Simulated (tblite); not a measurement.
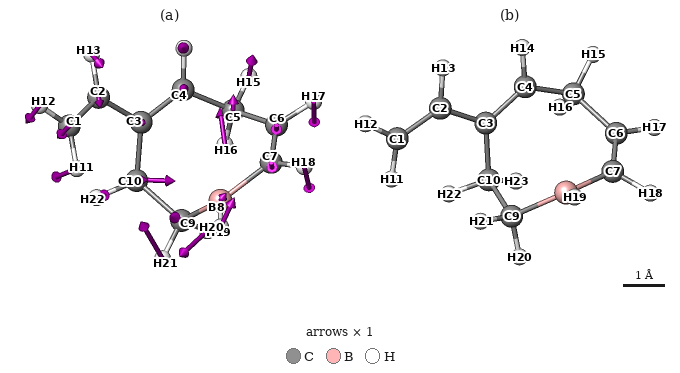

The structure of C$_{9}$H$_{13}$B before (left) and after (right) a relaxation, at one scale. The purple arrows give the displacements, at their true length.

The picture is a ball-and-stick view, seen at a tilt.

Method: GFN2-xTB geometry optimisation, gas phase (tblite 0.8.0). 

> What changed between the two?

The largest move after the best rigid fit is that of H21, 1.58 Å. Largest moves by element: H 1.58 Å, C 0.76 Å, B 0.28 Å. Some distances before and after: C7–B8 1.584 → 1.543 Å, C10–H23 1.120 → 1.089 Å, C2–C3 1.483 → 1.455 Å, C10–H22 1.112 → 1.091 Å. Among the angles between lasting bonds that change: C3–C10–C9 117.1° → 107.3°, C6–C7–B8 126.4° → 134.1°, C4–C5–C6 109.6° → 117.0°. Among other motions, torsion angles change about C9–C10 by about 65°, C5–C6 by about 40°, C3–C10 by about 35°. After 197 geometry steps the energy has fallen by 35.7 kJ/mol.

Cost: the GFN2-xTB geometry optimisation behind this (23 atoms in its input) took 3.1 s of wall time on one thread of Arm Neoverse N1, with a peak memory of 0.18 GiB. The host was shared with other jobs.
